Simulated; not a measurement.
# Cl$_{2}$F$_{2}$MoO: what the fields show

Input

```
crystal:
  periodic: [false, false, false]
  atoms:
    - {symbol: O, position_ang: [-0.903200, 0.018068, -1.465977]}
    - {symbol: Mo, position_ang: [-0.065704, -0.075892, -0.061355]}
    - {symbol: F, position_ang: [-1.254535, -0.699671, 1.200204]}
    - {symbol: F, position_ang: [0.593941, -1.793863, 0.024699]}
    - {symbol: Cl, position_ang: [2.037439, 0.532432, -0.635847]}
    - {symbol: Cl, position_ang: [-0.365840, 1.954926, 0.892078]}
basis:
  gaussian: {orbitals: def2-TZVPP}
hamiltonian: {xc: pbe0, dispersion: d4}
output: {orbitals: {seedname: orbitals}}
```

Run with:

```sh
dft run in.yaml --threads 4 --pin off --events-out ev --progress --plain --max-ram 10444MiB
```

Geometry: PBE0-D4/def2-TZVP; core potentials replace the inner electrons of Mo.

Level of theory: RKS PBE0-D4/def2-TZVPP.

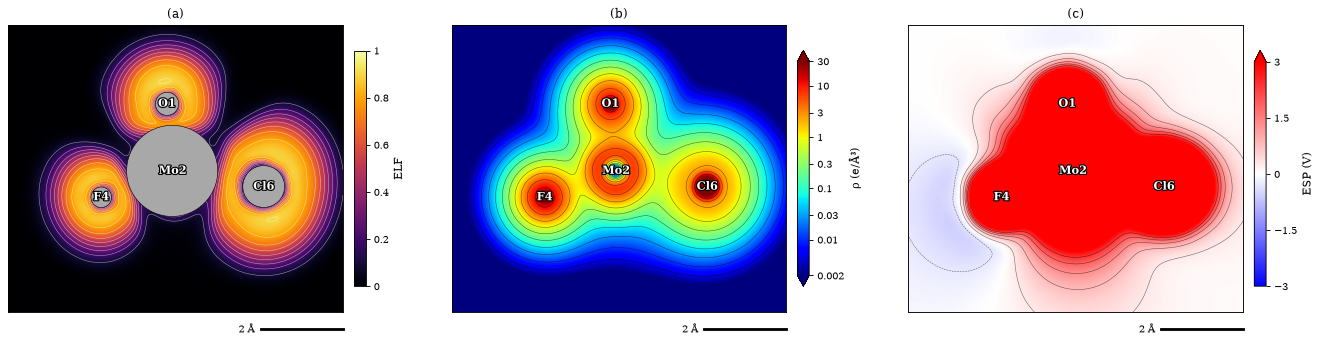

Figure 1. (a) electron localisation function; (b) electron density; (c) molecular electrostatic potential on the plane of atoms O1, Mo2 and F4. Grey discs cover the atomic cores in the ELF map.

**Read the bonding off the picture.**

Atoms in the plane: O, Mo, F and Cl. Mo–O (1.64 Å): ρ is about 2.2 e/Å³ halfway; the ELF peaks at about 0.80 in the valence shell of O, 0.5 Å from its nucleus, and drops to about 0.45 between the two atoms. Mo–F (1.84 Å): ρ is about 1.2 e/Å³ halfway; the ELF peaks at about 0.80 in the valence shell of F, 0.5 Å from its nucleus, and drops to about 0.25 between the two atoms. Mo–Cl (2.26 Å): ρ at the midpoint is about 0.75 e/Å³; the ELF peaks at about 0.85 in the valence shell of Cl, 0.8 Å from its nucleus, and is about 0.40 at the midpoint. In this plane, outside the dense part of the molecule, the potential is most negative (−0.5 V) near F4.

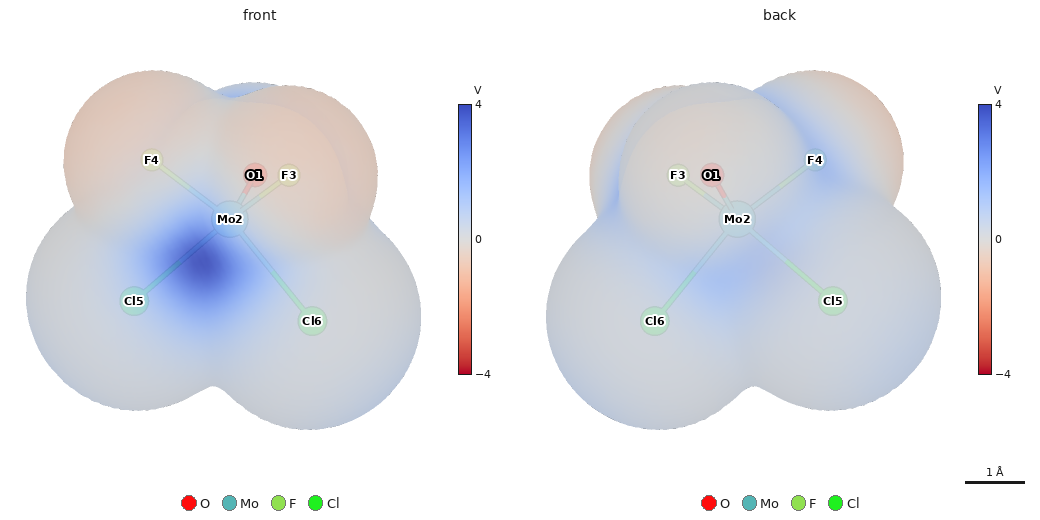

Figure 2. The molecular electrostatic potential painted on the density surface at 0.002 e/bohr³, seen from the front and from behind; the colour scale runs from red (negative) to blue (positive).

**Where is the surface potential most negative and most positive?**

The most negative region (about −0.5 V, or −12 kcal/mol for a unit charge) lies over F3 and F4, the most positive (about +3.6 V, or +83 kcal/mol for a unit charge) over Mo2.

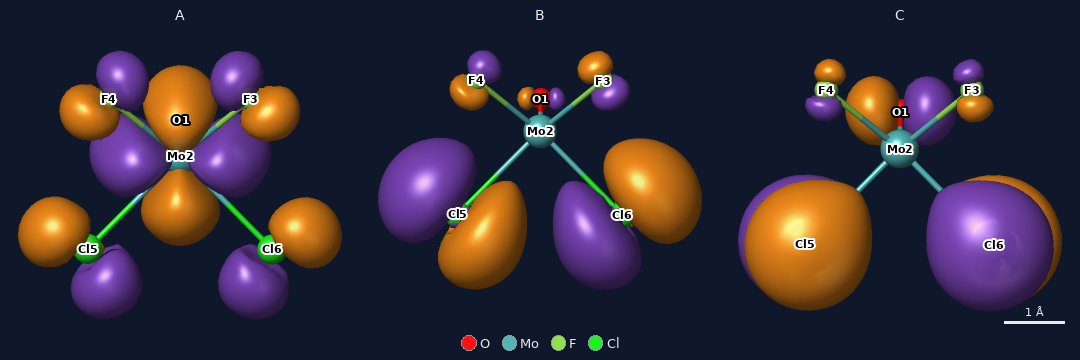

Figure 3. Three frontier orbitals at ±0.1 Å⁻³ᐟ² (orange and purple are the two phases), in no order.

**Order the three orbitals by energy and name them.**

C is the HOMO−1 (−10.04 eV). Its weight (Hirshfeld) is mainly on Cl6 (about 45 %), Cl5 (about 45 %) and O1 (about 5 %); largely a combination of lone pairs on Cl6, Cl5 and O1. B is the HOMO (−9.55 eV). Its weight (Hirshfeld) is mainly on Cl6 (about 45 %) and Cl5 (about 45 %); largely a combination of lone pairs on Cl6 and Cl5. A is the LUMO (−5.31 eV). It lies mainly on Mo2 (about 65 %), Cl5 (about 10 %), Cl6 (about 10 %), F3 (about 5 %) and F4 (about 5 %).

**What is the HOMO–LUMO gap?**

4.24 eV between the orbital energies.

Cost: a run of the PBE0-D4/def2-TZVPP single point behind this (6 atoms in its input) took 4.1 s of wall time on 4 threads of Arm Neoverse V1. The host was shared, and the program was a development build.
